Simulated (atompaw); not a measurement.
# Tl: pseudopotential generation

- system: thallium (Tl, Z = 81), core [Xe] 4f14 5d10, reference valence 6s1.5 6p1.5, valence charge 3.
- method: PAW (atompaw) potential, LDA (PW92), non-relativistic, made with atompaw 4.2.0.5

**The input**
```
Tl 81
LDA-PW loggrid 2001 logderivrange -3 5 201
6 6 5 4 0 0
6 0 1.5
6 1 1.5
0 0 0
c
c
c
c
c
v
c
c
c
c
v
c
c
c
c
2
3.00 2.75 2.10 1.50
y
0.45
n
y
2.25
n
y
0.45
y
1.9
n
custom polynom2 7 10 vanderbiltortho sinc
3 1 troulliermartins
3.00
3.00
3.00
3.00
3.00
3.00
```

The lines that ask for output files, and the closing END, are left off the end of the input.

Launched with:
```bash
atompaw < Tl.input > Tl.log
```

**The program's output**
```
 Completed calculations for Tl (AE)

 Exchange-correlation type: LDA, Perdew-Wang correlation

 Radial integration grid is logarithmic
 r0 =   8.4913029E-05 h =   6.8779554E-03   n =      2001 rmax =   8.0000000E+01

 Non-relativistic calculation

 AEatom converged in  32 iterations
   nz     =  81.00
   delta  =       5.350842208952E-17

 All Electron Orbital energies:
  n  l      occupancy      energy
  1  0      2.0000000E+00 -5.6551918E+03
  2  0      2.0000000E+00 -9.4995898E+02
  3  0      2.0000000E+00 -2.2509677E+02
  4  0      2.0000000E+00 -4.8995405E+01
  5  0      2.0000000E+00 -7.6751944E+00
  6  0      1.5000000E+00 -6.0162411E-01
  2  1      6.0000000E+00 -9.1456416E+02
  3  1      6.0000000E+00 -2.0825099E+02
  4  1      6.0000000E+00 -4.1646526E+01
  5  1      6.0000000E+00 -5.2495061E+00
  6  1      1.5000000E+00 -2.2621189E-01
  3  2      1.0000000E+01 -1.7670894E+02
  4  2      1.0000000E+01 -2.8070040E+01
  5  2      1.0000000E+01 -1.3990748E+00
  4  3      1.4000000E+01 -9.7238268E+00

 Total energy
   Total                    :   -37913.66149770400079

 ---
 Completed calculations for Tl (SC)

 Exchange-correlation type: LDA, Perdew-Wang correlation

 Radial integration grid is logarithmic
 r0 =   8.4913029E-05 h =   6.8779554E-03   n =      2001 rmax =   8.0000000E+01

 Non-relativistic calculation

 SCatom converged in   1 iterations
   nz     =  81.00
   delta  =       1.445030287261E-17

 Valence Electron Orbital energies:
  n  l      occupancy      energy
   6  0      1.5000000E+00 -6.0162411E-01
   6  1      1.5000000E+00 -2.2621189E-01

 Total energy
   Total                    :   -37913.66149770428456
   Valence                  :     -695.81877515632561

 PAW parameters:
       lmax =            2
         rc =    3.0078175870715467
        irc =         1524
   rc_shape =    2.7505439759209453
    rc_vloc =    2.1033870886342023
    rc_core =    1.5015725917631459
   Vloc: Norm-conserving Troullier-Martins with l= 3;e=   1.0000E+00
   Projector type: improved polynomial pseudization + Vanderbilt ortho.
   Sinc^2 compensation charge shape zeroed at   2.7505E+00

 Number of basis functions     6
 No.   n  nodes  l      Energy         Cp coeff         Occ
  1    6    5    0   -0.6016241E+00  0.2204567E+02  0.1500000E+01
  2  999    6    0    0.4500000E+00  0.2615339E-02  0.0000000E+00
  3    6    4    1   -0.2262119E+00  0.6808460E+01  0.1500000E+01
  4  999    5    1    0.2250000E+01  0.4647354E+00  0.0000000E+00
  5  999    3    2    0.4500000E+00  0.1985032E+02  0.0000000E+00
  6  999    4    2    0.1900000E+01  0.5068070E+01  0.0000000E+00

 Eigenvalues of overlap operator (in the basis of projectors):
    1        4.18592024E-04
    2        6.53054746E-01
    3        9.65271573E-01
    4        4.34916251E+01
    5        4.89265577E+01
    6        5.91028681E+02

 Orbital leakage outside PAW augmentation regions
   orb  is_core?  %out_of_sphere
   1 0    T           0.00
   2 0    T          -0.00
   3 0    T           0.00
   4 0    T           0.00
   5 0    T           0.00
   6 0    F          35.73
   2 1    T           0.00
   3 1    T          -0.00
   4 1    T           0.00
   5 1    T           0.02
   6 1    F          64.59
   3 2    T           0.00
   4 2    T           0.00
   5 2    T           1.20
   4 3    T           0.00

 Summary of PAW energies
   Total valence energy     :   -695.81877526923131
   Smooth energy            :    -25.61860838989021
   One center               :   -670.20016687934105
   Smooth kinetic           :      1.08820683580752
   Vloc energy              :     -1.70935811291975
   Smooth exch-corr         :    -29.17483801431366
   One-center xc            :   -665.00755439654051
```

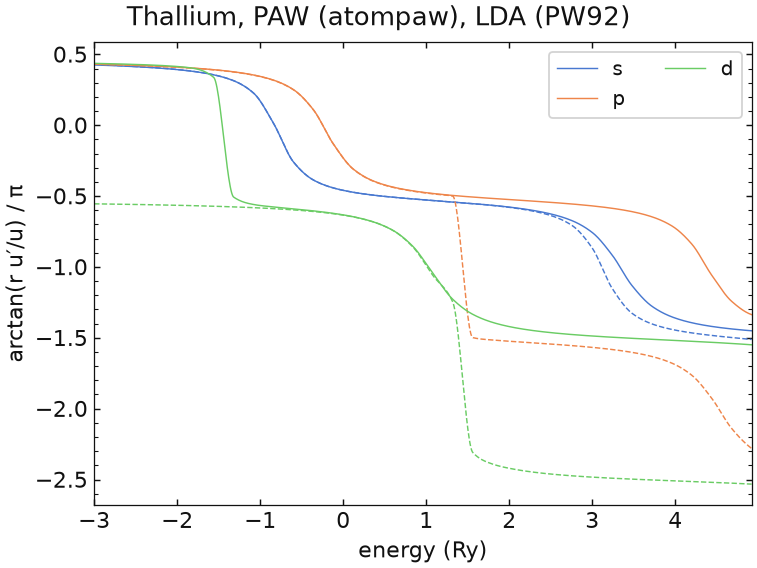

Figure 1. Unwrapped phase arctan(r u′/u) in units of π against energy, all-electron (solid) and pseudo (dashed); the pseudo phase is matched to the all-electron one at the reference energy. Here u = r R(r). A near-vertical step is a level narrower than the spacing of the points behind the curves.

- First channel to depart above its reference energy: the d channel: its phase error passes 0.05 rad 0.6 Ry above its reference energy, against 1.7 Ry for p.
- Ghost states: Going away from the reference energies, the phases part by more than π/2 in: p at about 1.4 Ry (above its reference energy, pseudo phase lower); d at about 1.4 Ry (above its reference energy, pseudo phase lower); d at about -1.4 Ry (below its reference energy, pseudo phase lower, at the 5d core level, which only the all-electron atom has). Such a step is either a state that only one of the two atoms has or an ordinary level shifted in energy. The separate test gives: ghost state below the valence levels: s at -44.5 eV. The bound ghosts lie below the range of the plot.

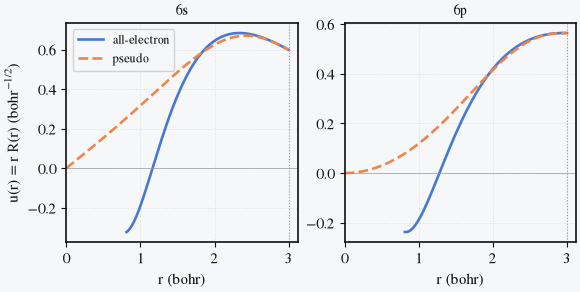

Figure 2. Pseudo-waves (dashed) against the all-electron radial functions (solid). Dotted lines mark the matching radii. The innermost oscillations of some all-electron curves aren't drawn. Pseudo-waves: 6s has no node; 6p has no node.

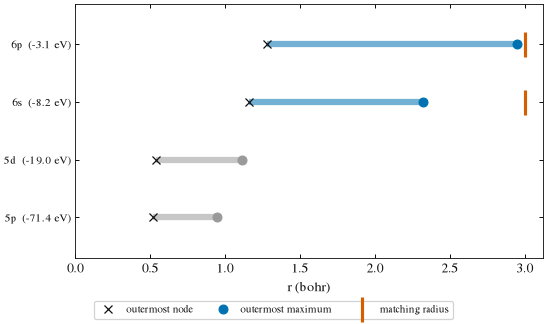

Figure 3. Outer shells of the all-electron reference atom: each bar runs from the outermost node (or the nucleus) to the outermost maximum of u(r); the tick is the radius chosen for the pseudo-wave. Shells without a tick have no pseudo-wave of their own. Levels, nodes and maxima are from ld1.x, non-relativistic.

- Radii against the shells: 6s: 3.00 bohr, outside the maximum; 6p: 3.00 bohr, outside the maximum.

**Key numbers**

- outcome: generated, with a ghost state
- cutoffs needed: 6 Ry or less and 12 Ry (the cutoffs, on a coarse ladder, from which the occupation-weighted sum of valence levels, in a spherical-Bessel basis at the reference potential, stays within 10 and 1 mRy of its value at 400 Ry); ghost states and empty shells don't enter this sum
- ghost test: ghost state below the valence levels: s at -44.5 eV (spherical-Bessel basis up to 400 Ry, 20 bohr box)
- lowest eigenvalue of the overlap operator S in a Bessel basis (separate test): 0.82 (s channel)
- overlap eigenvalues printed by atompaw (projector basis): 0.000419, 0.653, 0.965, 43.5, 48.9, 591
- share of each valence orbital outside the PAW sphere: 6s 36 %, 6p 65 %
- clearest signs, in the scattering phases, of states that the all-electron atom lacks: p near 1.6 Ry, d near 1.5 Ry
- range over which the phases arctan(r u′/u) at the test radius agree within 0.05 rad (a looser test near the poles than one of phase shifts): s: up to about 2.6 Ry; p: up to about 1.4 Ry; d: between about -1.0 and 1.1 Ry
- valence energy, all-electron and PAW: −695.8188 and −695.8188 Ry
- hardware: 1 CPU thread, shared host
- wall time: 0.82 s

**Remarks**

The potential has a bound ghost state, so it can't be used as it stands.
